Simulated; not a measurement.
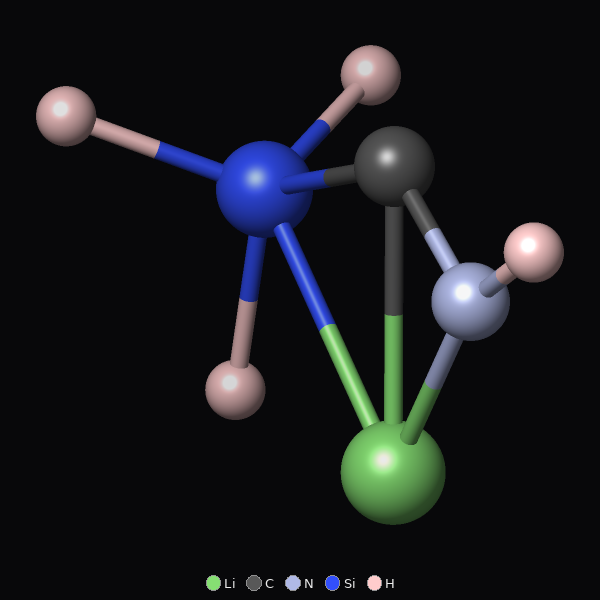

The picture shows a molecular structure as a ball-and-stick model.

Computed geometry: PBE0-D4/def2-TZVP optimisation. No frequency run is at hand to confirm it as a minimum.

Question: Count the atoms of each element.

Answer: CH₄LiNSi, 8 atoms: 1 carbon, 4 hydrogen, 1 lithium, 1 nitrogen and 1 silicon.

Question: How many atoms are distinct by symmetry?

Answer: 7: 1 Li, 1 C, 1 N, 1 Si, 1 H, 1 H, 2 H.

More results for the same structure follow; atom numbers are the same in all pictures, views and colours differ.

Dipole moment

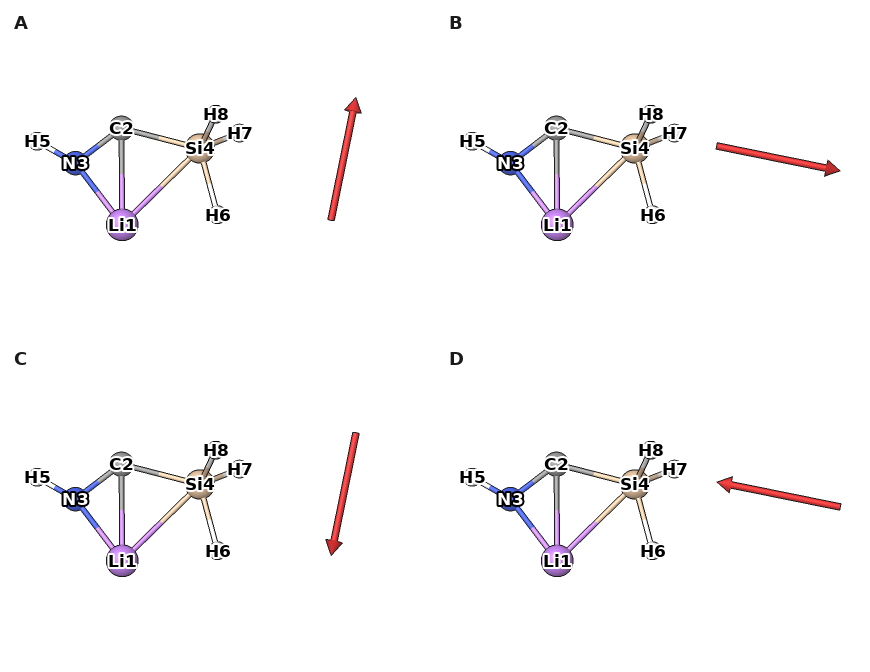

The same molecule four times, each with an arrow. No frequency run is at hand to confirm it as a minimum. Level of theory: RKS PBE0-D4/def2-TZVP.

Question: Which arrow points along the dipole moment, from the negative to the positive end?

Answer: C. The dipole moment is 4.16 D; it points from the side of H7, H8 to the side of Li1 (the outermost atoms at the two ends).

Charges

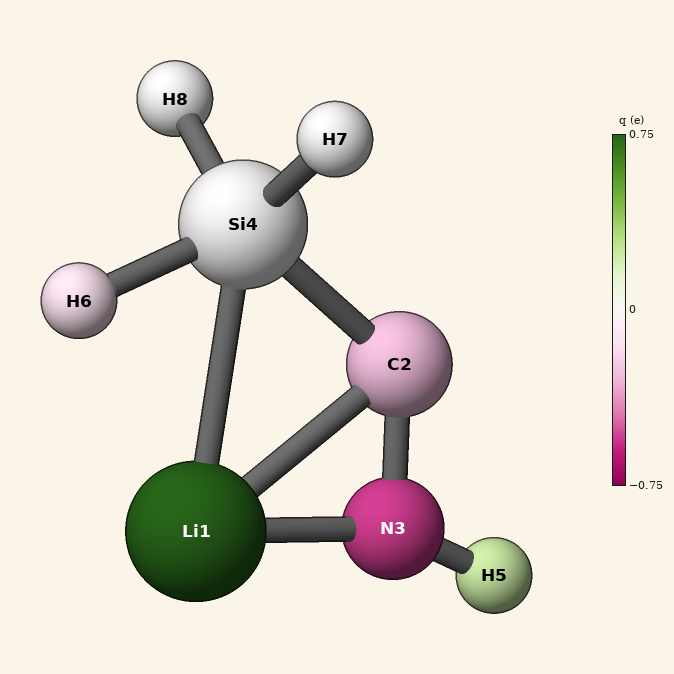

Atoms are coloured by their Mulliken charges. No frequency run is at hand to confirm it as a minimum. Method: RKS PBE0-D4/def2-TZVP.

List the Mulliken charges.

```csv
atom,value (e)
Li1,0.75
C2,−0.27
N3,−0.54
Si4,−0.02
H5,0.24
H6,−0.13
H7,−0.01
H8,−0.01
```

Electronic properties

No frequency run is at hand to confirm it as a minimum. Level of theory: RKS r2SCAN-D4/def2-TZVPP.

Question: Give the dispersion correction at this level.

Answer: −3.3 kJ/mol.

Mulliken values depend strongly on the basis set and can even reverse the polarity of a bond.

Wall-clock times with 8 atoms in the input: r2SCAN-D4/def2-TZVPP, 3.9 s; PBE0-D4/def2-TZVP, 27 s. They ran on 2 threads of Arm Neoverse V1. Launch command: `dft run in.yaml --threads 2 --pin off --events-out ev --progress --plain --max-ram 4352MiB`. This isn't a like-for-like benchmark. The hosts were shared, so the times are rough. The program was a development build.
